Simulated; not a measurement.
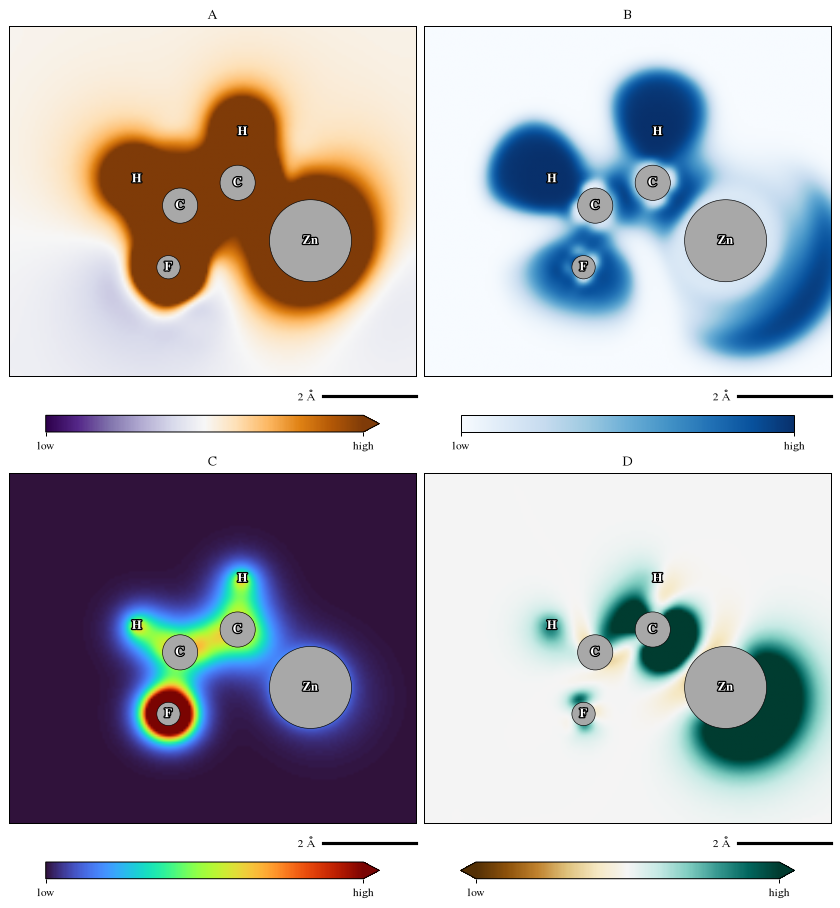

C₂H₂FZn (doublet): 4 fields on the molecular plane, with unlabelled colour scales. Grey discs cover the atomic cores.

Geometry: PBE0-D3(BJ)/def2-SVP.

Level of theory: isolated molecule in a Gaussian basis; Kohn-Sham density functional theory, functional PBE0.

Input file:

```
crystal:
  periodic: [false, false, false]
  atoms:
    - symbol: C
      position_ang: [-0.928147, 1.168238, 0.631521]
    - symbol: C
      position_ang: [-0.713447, 0.959004, -0.660643]
    - symbol: F
      position_ang: [-0.813357, -0.258530, -1.217934]
    - symbol: Zn
      position_ang: [-1.418943, -0.358064, 1.816298]
    - symbol: H
      position_ang: [-0.820452, 2.199627, 0.984475]
    - symbol: H
      position_ang: [-0.439297, 1.707163, -1.416041]
basis:
  gaussian: {orbitals: def2-TZVPD}
magnetization: {spin_polarized: true, initial_magnetization: 1}
hamiltonian: {xc: pbe0}
output: {forces: true, orbitals: {seedname: orbitals}}
```

Run with:

```sh
dft run input.yaml --threads 1 --pin off --max-ram 2610MiB --events-out events.jsonl --progress --plain --runs-dir runs
```

Question: The panels show electron density, electron localisation function, electrostatic potential and spin density in some order. Assign them.

Answer: Panel A: electrostatic potential (strongly positive close to the atoms, with negative regions outside electron-rich atoms). Panel B: electron localisation function. Panel C: electron density. Panel D: spin density (confined to the atoms that carry the unpaired spin). From the grid: C–C (1.33 Å): the density is about 2.4 e/Å³ at the midpoint; the ELF peaks at about 0.90 between the atoms: a short, multiple covalent bond. C–F (1.34 Å): the density is about 2.3 e/Å³ at the midpoint; the ELF peaks at about 0.85 between the atoms (a shared but strongly polarised pair).

Time and hardware: the run behind this (6 atoms in its input) took 9.3 s on one thread of Intel Xeon 6975P-C (Granite Rapids). The host was shared with other jobs. The program was a development build.
